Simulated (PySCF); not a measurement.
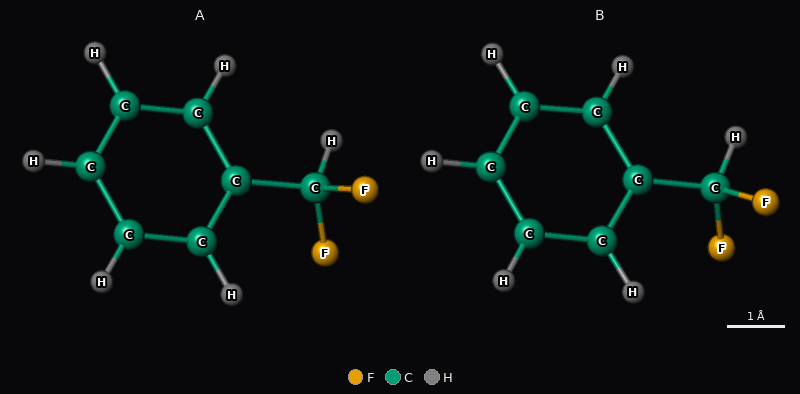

Two geometries of C7H6F2, drawn at one scale. One is the start of a relaxation, the other its converged end. The picture is a ball-and-stick view, seen at a tilt.

These are results of PBE0-D3(BJ)/def2-TZVP geometry optimisation, gas phase (PySCF 2.14.0, density-fitted response routines), not measurements. 

**Which one is relaxed?**

Structure A is the relaxed one. The start comes from GFN2-xTB. Its atoms were then displaced at random by about 0.01 Å. An F atom moves most after the best rigid fit: 0.22 Å. By element the largest moves are F 0.22 Å, H 0.16 Å, C 0.04 Å. Among the contacts that change: C–H 1.118 → 1.084 Å, C–C 1.465 → 1.494 Å, C–C 1.416 → 1.390 Å, C–F 1.386 → 1.362 Å. Bond angles that change, for instance: C–C–C 122.0° → 119.8°, C–C–C 117.9° → 120.1°. The energy falls by 10.6 kJ/mol in 5 geometry steps.

The PBE0-D3(BJ)/def2-TZVP geometry optimisation behind this (15 atoms in its input) took 11 min on 2 threads of Intel Xeon at 2.5 GHz, with a peak memory of 2 GiB. The host was shared, so the time is rough.
